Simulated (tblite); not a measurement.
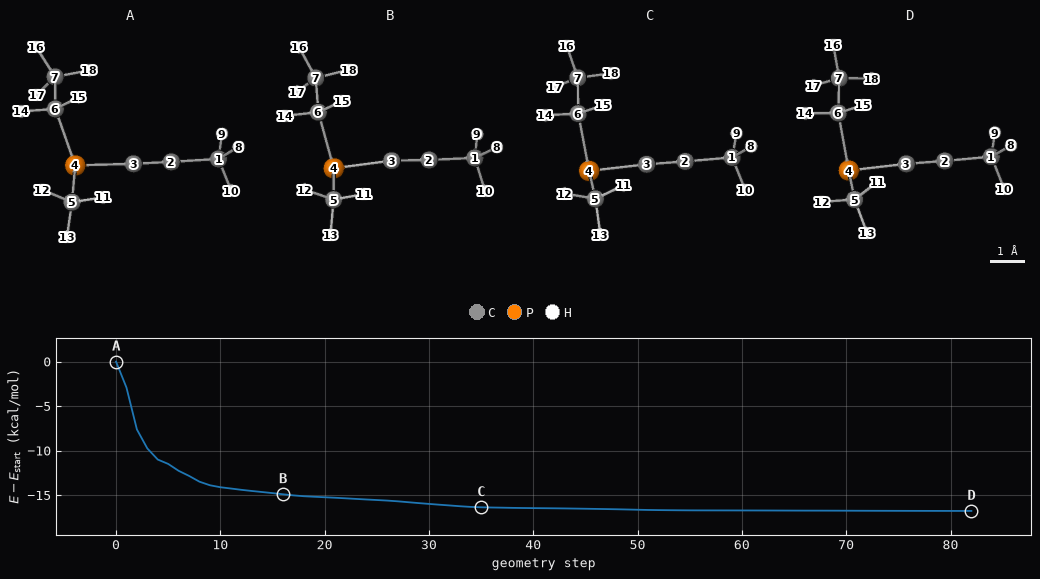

Frames of a relaxation of C₆H₁₁P, marked on the history of the run. A ball-and-stick model, seen at a tilt.

All numbers below come from tblite 0.8.0, GFN2-xTB geometry optimisation, gas phase. 

### Describe the path.

H13 moves most after the best rigid fit: 0.62 Å. Largest moves by element: H 0.62 Å, P 0.31 Å, C 0.25 Å. Among the contacts that change: C3–P4 1.824 → 1.768 Å, C1–H9 1.125 → 1.090 Å, C1–C2 1.479 → 1.447 Å, C1–H8 1.118 → 1.091 Å. Among the angles between lasting bonds that change: C3–P4–C6 111.4° → 97.3°, C3–P4–C5 107.6° → 97.4°, C5–P4–C6 106.1° → 97.5°. Groups turn about P4–C5 by about 25°. Over 82 geometry steps the energy falls by 16.8 kcal/mol. From step 0 to 16: H10 moves most (0.20 Å), energy −14.9 kcal/mol. From step 16 to 35: H13 moves most (0.30 Å), energy −1.46 kcal/mol. From step 35 to 82: H12 moves most (0.27 Å), energy −0.41 kcal/mol.

```csv
step,"E − E(0), kcal/mol"
0,0.00
1,-2.91
2,-7.61
3,-9.74
4,-10.99
5,-11.48
6,-12.26
7,-12.83
8,-13.48
9,-13.88
10,-14.10
14,-14.64
18,-15.11
21,-15.28
25,-15.53
29,-15.88
33,-16.23
37,-16.39
40,-16.44
44,-16.49
48,-16.57
52,-16.66
55,-16.69
59,-16.70
63,-16.71
67,-16.72
71,-16.74
74,-16.75
78,-16.75
82,-16.76
```

Cost: the GFN2-xTB geometry optimisation behind this (18 atoms in its input) took 0.84 s of wall time on one thread of Arm Neoverse N1, with a peak memory of 0.18 GiB. The host was shared with other jobs.
